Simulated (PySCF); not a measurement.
# C3H4O3S2Si: excited-state calculation

The run: excited-state calculation of C3H4O3S2Si, SMILES O=C(O)[Si]1(O)SC=CS1. Method and program: TDDFT wB97X-D/def2-SVPD, vertical, gas phase, core orbitals frozen in the response (PySCF 2.14.0).

The geometry comes from this level: GFN2-xTB. It belongs to a series of runs on one base structure; here: H on Si replaced by COOH.

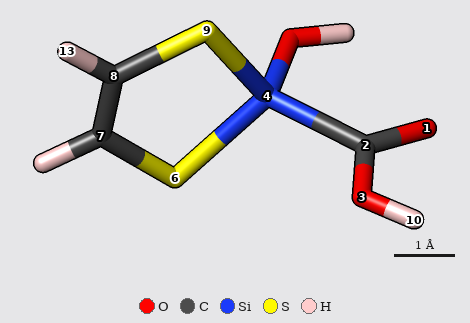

**Figure 1.** The structure (stick view, seen at a tilt; atoms are numbered from 1 in the order of the input).

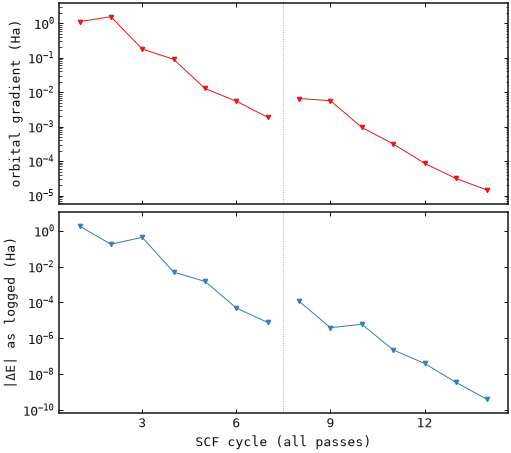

**Figure 2.** Convergence of the self-consistent field: orbital gradient and size of the energy change against the SCF cycle. The dotted line marks the change from a coarse to the final integration grid. The first 7 cycles use a coarse grid, the final grid takes over at cycle 8, and the field converges after 14 cycles in all.

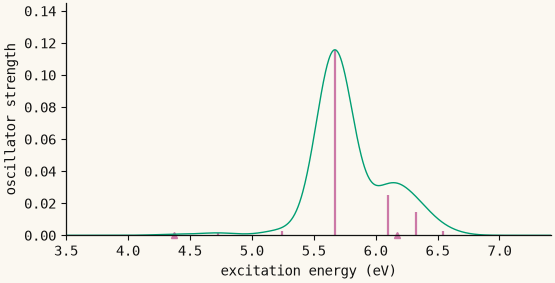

**Figure 3.** Computed excitations as sticks (degenerate states added up, dark ones marked on the axis), with a Gaussian envelope of 0.35 eV full width at half maximum, scaled to the tallest. Of the 8 states the lowest lies at 4.37 eV (f = 0.001); the strongest line is at 5.67 eV, or 219 nm (f = 0.116).

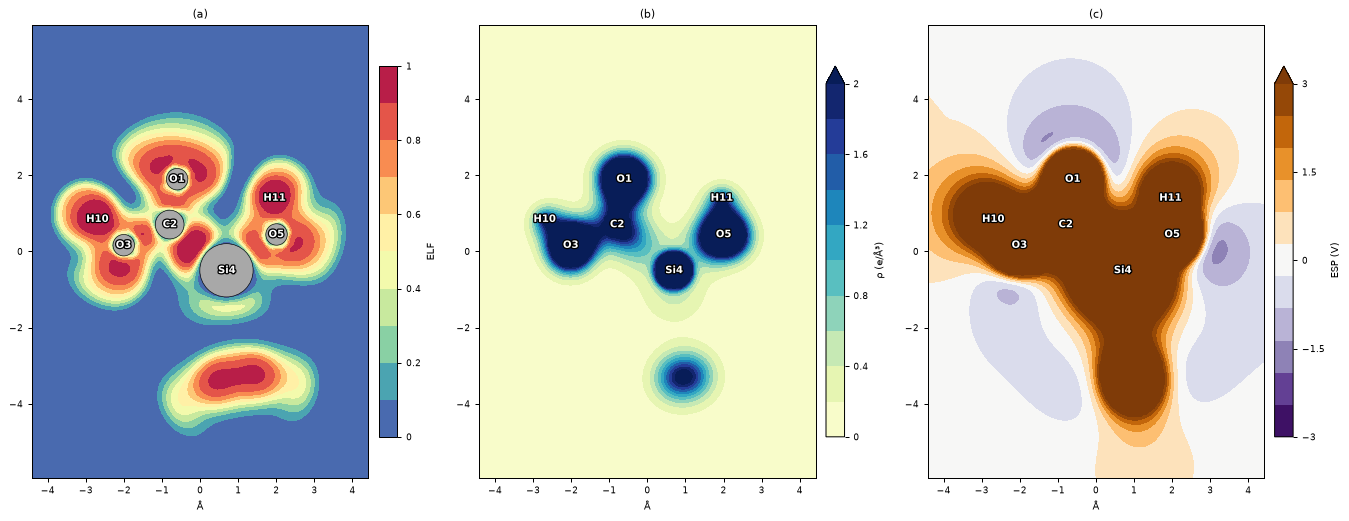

**Figure 4.** (a) electron localisation function; (b) total electron density; (c) molecular electrostatic potential on the plane of atoms C2, O3 and H10. Grey discs, where drawn, cover atomic cores. C–O (1.21 Å): ρ is about 3.4 e/Å³ halfway; the ELF peaks at about 0.85 between the atoms (a double or triple bond). O–H (0.96 Å): ρ is about 3.7 e/Å³ halfway, with its minimum of 2.4 e/Å³ about 0.8 Å from O; the ELF climbs to about 1 towards the hydrogen, as it does in any bond to H (a covalent bond by its length).

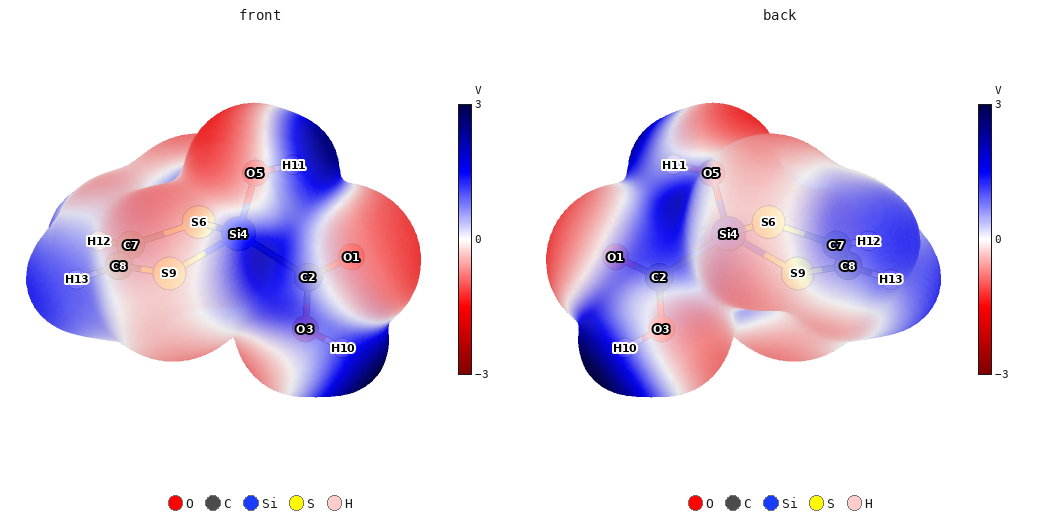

**Figure 5.** The molecular electrostatic potential painted on the density surface at 0.002 e/bohr³, seen at a tilt and from behind; the colour scale runs from red (negative) to blue (positive).

The input and output of the run follow.

## Input
```
{"job": {"kind": "uv", "xc": "wB97X-D", "basis": "def2-SVPD", "nstates": 8, "ntriplets": 3}, "charge": 0, "multiplicity": 1}
O      2.864867     1.146869     0.120075
C      2.055253     0.251900     0.125593
O      2.364911    -1.011820     0.363401
Si     0.214543     0.641932    -0.230471
O      0.155135     2.233185    -0.512624
S     -0.631484    -0.466505    -1.860283
C     -2.037074    -1.022129    -0.984813
C     -2.244054    -0.797910     0.307955
S     -1.145570     0.090863     1.334639
H      3.318657    -1.120381     0.530276
H      0.934192     2.788075    -0.468747
H     -2.732730    -1.577366    -1.589617
H     -3.121033    -1.156228     0.818153
```

The first line tells a small driver script what to run in PySCF; the rest is the geometry in Å.

Run as:
```bash
OMP_NUM_THREADS=1 python <driver script> task.json out
```

## The program's output
```
coarse grid: 13872 points
cycle   1  E = -1427.2580505330  dE =  1.847e+00  |g| = 1.119e+00  |ddm| = 6.421e+00
cycle   2  E = -1427.0795582655  dE =  1.785e-01  |g| = 1.549e+00  |ddm| = 3.154e+00
cycle   3  E = -1427.5102859352  dE = -4.307e-01  |g| = 1.793e-01  |ddm| = 1.545e+00
cycle   4  E = -1427.5152460410  dE = -4.960e-03  |g| = 9.000e-02  |ddm| = 2.810e-01
cycle   5  E = -1427.5167470020  dE = -1.501e-03  |g| = 1.282e-02  |ddm| = 1.068e-01
cycle   6  E = -1427.5167962320  dE = -4.923e-05  |g| = 5.477e-03  |ddm| = 3.840e-02
cycle   7  E = -1427.5168038965  dE = -7.664e-06  |g| = 1.870e-03  |ddm| = 1.490e-02
final grid: 124160 points
cycle   8  E = -1427.6903183953  dE = -1.177e-04  |g| = 6.538e-03  |ddm| = 1.593e-01
cycle   9  E = -1427.6903223156  dE = -3.920e-06  |g| = 5.684e-03  |ddm| = 2.721e-02
cycle  10  E = -1427.6903284005  dE = -6.085e-06  |g| = 9.490e-04  |ddm| = 8.086e-03
cycle  11  E = -1427.6903286265  dE = -2.260e-07  |g| = 3.169e-04  |ddm| = 2.437e-03
cycle  12  E = -1427.6903286661  dE = -3.956e-08  |g| = 8.661e-05  |ddm| = 1.056e-03
cycle  13  E = -1427.6903286696  dE = -3.483e-09  |g| = 3.145e-05  |ddm| = 3.708e-04
cycle  14  E = -1427.6903286700  dE = -3.861e-10  |g| = 1.439e-05  |ddm| = 1.216e-04
converged SCF energy = -1427.6903286700

Static polarisability (au): isotropic 104.648, principal 85.607 106.593 121.745

Singlet excitations
state   eV       nm        f      main configurations
  1   4.3722    283.6   0.00069   H->L 0.85, H-2->L 0.12
  2   4.7275    262.3   0.00149   H->L+1 0.91
  3   5.2421    236.5   0.00301   H-2->L 0.78, H->L 0.13
  4   5.6699    218.7   0.11576   H->L+2 0.93
  5   6.1034    203.1   0.02540   H->L+3 0.41, H->L+4 0.23, H-1->L 0.23
  6   6.1750    200.8   0.00060   H-1->L+1 0.61, H->L+7 0.22
  7   6.3227    196.1   0.01468   H-1->L 0.65, H->L+3 0.19
  8   6.5450    189.4   0.00268   H->L+6 0.27, H->L+4 0.25, H->L+8 0.11

Triplet excitations (Tamm-Dancoff, eV): 3.7543 4.1178 4.4629
```

## Key numbers

| quantity | value |
| --- | --- |
| outcome | converged |
| total energy | −1427.690329 hartree |
| HOMO | −8.19 eV |
| LUMO | 0.30 eV |
| dipole moment | 1.56 D |
| mean polarisability | 104.65 a.u. |
| lowest singlet excitation | 4.37 eV |
| hardware | 1 CPU thread, shared host |
| wall time | 2.1 min |
| peak memory | 1.1 GiB |

Hardware used: one thread of Arm Neoverse N1. The machine was shared with other jobs.
